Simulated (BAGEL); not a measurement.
# SiH3F (SiFH3): B3LYP/def2-TZVPP (density fitting with qzvpp-jkfit)

Aim: the energy change on altering one bond length of SiH3F (SiFH3) at B3LYP/def2-TZVPP (density fitting with qzvpp-jkfit), from 2 runs. 

The results are computed with BAGEL 1.2.2.

1 further run of the same task is left out (it didn't finish).

**1. The molecule**

SiH3F has 5 atoms, charge 0, and is taken as a singlet. SMILES: `[H][Si]([H])([H])F`. Geometry: relaxed at GFN2-xTB.

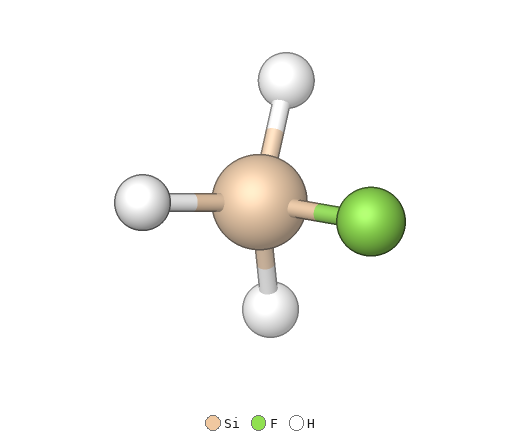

Viewed from a chosen angle; silicon light orange, fluorine green, hydrogen white.

**2. A single-point energy at B3LYP/def2-TZVPP (density fitting with qzvpp-jkfit)**

The input, input.json:

```json
{ "bagel" : [

{
  "title" : "molecule",
  "basis" : "tzvpp",
  "df_basis" : "qzvpp-jkfit",
  "angstrom" : true,
  "geometry" : [
    { "atom" : "Si", "xyz" : [      -0.000700,       0.001210,      -0.093590 ] },
    { "atom" : "F", "xyz" : [       0.010860,      -0.019140,       1.511980 ] },
    { "atom" : "H", "xyz" : [       1.400270,       0.011030,      -0.482220 ] },
    { "atom" : "H", "xyz" : [      -0.709280,       1.218920,      -0.453380 ] },
    { "atom" : "H", "xyz" : [      -0.701150,      -1.212020,      -0.482790 ] }
  ]
},

{
  "title" : "ks",
  "xc_func" : "b3lyp"
},

{
  "title" : "print",
  "file" : "orbitals.molden",
  "orbitals" : true
}

]}
```

On the command line:

```
$ BAGEL_NUM_THREADS=1 BAGEL input.json > input.out
```

Log:

```text
* using 1 threads per process

  ===============================================================
  ===============================================================

  *** Geometry ***

  { "atom" : "Si", "xyz" : [     -0.001323,      0.002287,     -0.176859 ] },
  { "atom" : "F", "xyz" : [      0.020522,     -0.036169,      2.857228 ] },
  { "atom" : "H", "xyz" : [      2.646127,      0.020844,     -0.911264 ] },
  { "atom" : "H", "xyz" : [     -1.340345,      2.303425,     -0.856764 ] },
  { "atom" : "H", "xyz" : [     -1.324981,     -2.290386,     -0.912341 ] },

  Number of auxiliary basis functions:      259

  Since a DF basis is specified, we compute 2- and 3-index integrals:
    o Being stored without compression. Storage requirement is 0.027 GB

  Number of basis functions:      115
  Number of electrons      :       26

    * METHOD: MOLECULE                             0.43

  *** Kohn-Sham DFT ***

    * Removing 6751 points whose weight is below 1.00e-10
    * Grid points: 67779

  === Nuclear Repulsion ===
    63.3395690178

       - DIIS with orbital gradients will be used.

  === KS iteration (b3lyp / tzvpp) ===
      0       -341.54083114          0.21117272           0.63
      1       -304.95479734          0.25249085           0.63
      2       -360.56555253          0.19353614           0.59
      3       -389.93790662          0.04701736           1.00
      4       -391.21891230          0.01058930           0.60
      5       -391.26024308          0.00469654           0.69
      6       -391.26749706          0.00183037           0.52
      7       -391.26869708          0.00039060           0.55
      8       -391.26875929          0.00002632           0.56
      9       -391.26875955          0.00000277           0.60
     10       -391.26875956          0.00000040           0.56
     11       -391.26875956          0.00000008           0.54
     12       -391.26875956          0.00000002           0.54
     13       -391.26875956          0.00000001           0.63
     14       -391.26875956          0.00000000           0.55
    * SCF iteration converged.

    * Permanent dipole moment:
           (    0.004580,    -0.007993,     0.619138) a.u.

    * METHOD: KS                                  10.40

    * METHOD: PRINT                                0.02

  ===============================================================
```

Wall time 11 s (1 thread of Intel Xeon at 2.50GHz (Skylake/Cascade Lake), shared host); peak memory 0.36 GiB.

**3. The distorted shape**

The input, input.json:

```json
{ "bagel" : [

{
  "title" : "molecule",
  "basis" : "tzvpp",
  "df_basis" : "qzvpp-jkfit",
  "angstrom" : true,
  "geometry" : [
    { "atom" : "Si", "xyz" : [   -1.681868,   -0.010574,    0.372767 ] },
    { "atom" : "F", "xyz" : [   -1.670308,   -0.030924,    1.978337 ] },
    { "atom" : "H", "xyz" : [    1.400270,    0.011030,   -0.482220 ] },
    { "atom" : "H", "xyz" : [   -2.390448,    1.207136,    0.012977 ] },
    { "atom" : "H", "xyz" : [   -2.382318,   -1.223804,   -0.016433 ] }
  ]
},
{ "title" : "ks", "xc_func" : "b3lyp" },
{ "title" : "print", "file" : "orbitals.molden", "orbitals" : true }

]}
```

On the command line:

```
$ BAGEL_NUM_THREADS=1 BAGEL input.json > input.out
```

Log:

```text
* using 1 threads per process

  ===============================================================
  ===============================================================

  *** Geometry ***

  { "atom" : "Si", "xyz" : [     -3.178270,     -0.019982,      0.704428 ] },
  { "atom" : "F", "xyz" : [     -3.156425,     -0.058438,      3.738515 ] },
  { "atom" : "H", "xyz" : [      2.646127,      0.020844,     -0.911264 ] },
  { "atom" : "H", "xyz" : [     -4.517292,      2.281156,      0.024523 ] },
  { "atom" : "H", "xyz" : [     -4.501929,     -2.312654,     -0.031054 ] },

  Number of auxiliary basis functions:      259

  Since a DF basis is specified, we compute 2- and 3-index integrals:
    o Being stored without compression. Storage requirement is 0.027 GB

  Number of basis functions:      115
  Number of electrons      :       26

    * METHOD: MOLECULE                             0.29

  *** Kohn-Sham DFT ***

    * Removing 5775 points whose weight is below 1.00e-10
    * Grid points: 68755

  === Nuclear Repulsion ===
    59.6399837700

       - DIIS with orbital gradients will be used.

  === KS iteration (b3lyp / tzvpp) ===
      0       -341.31749288          0.20882392           0.73
      1       -299.36095744          0.24888717           0.56
      2       -359.79274202          0.19017203           0.57
      3       -389.30554641          0.04585494           0.55
      4       -390.68138616          0.02182868           0.58
      5       -390.87431909          0.01055898           0.58
      6       -390.97749947          0.00892082           0.60
      7       -391.10556337          0.00145986           0.60
      8       -391.10228442          0.00206678           0.65
      9       -391.10301626          0.00193515           0.63
     10       -391.10224618          0.00209528           0.58
     11       -391.10548946          0.00126386           0.61
     12       -391.10720641          0.00023288           0.57
     13       -391.10723481          0.00005706           0.56
     14       -391.10723719          0.00000958           0.67
     15       -391.10723727          0.00000256           0.55
     16       -391.10723728          0.00000169           0.57
     17       -391.10723728          0.00000118           0.53
     18       -391.10723728          0.00000008           0.57
     19       -391.10723728          0.00000002           0.54
     20       -391.10723728          0.00000001           0.46
     21       -391.10723728          0.00000000           0.54
    * SCF iteration converged.

    * Permanent dipole moment:
           (    0.962444,    -0.000659,     0.296145) a.u.

    * METHOD: KS                                  14.03

    * METHOD: PRINT                                0.03

  ===============================================================
```

Run time: 15 s. Hardware: 1 thread of Intel Xeon at 2.50GHz (Skylake/Cascade Lake), shared host; peak memory 0.36 GiB.

**4. Results**

At B3LYP/def2-TZVPP (density fitting with qzvpp-jkfit):

| quantity | value |
| --- | --- |
| first shape: total energy | -391.26876 Eh |
| first shape: dipole moment | 1.57 D |
| first shape: HOMO energy | -9.65 eV |
| first shape: LUMO energy | -0.48 eV |
| first shape: HOMO–LUMO gap | 9.16 eV |
| distorted shape: total energy | -391.10724 Eh |
| distorted shape: dipole moment | 2.56 D |
| distorted shape: HOMO energy | -6.69 eV |
| distorted shape: LUMO energy | -4.08 eV |
| distorted shape: HOMO–LUMO gap | 2.61 eV |
| energy change with the Si1–H3 bond stretched from 1.454 to 3.199 Å | 4.395 eV |

What this shows: One bond (distorted shape) is far stretched, which a spin-restricted single reference describes badly; a broken-symmetry solution may lie lower. With the Si1–H3 bond stretched from 1.454 to 3.199 Å the energy rises by 4.40 eV (424 kJ/mol). The first shape isn't relaxed at this level, so the change isn't measured from a minimum. A restricted reference can't describe the breaking bond well at this length.
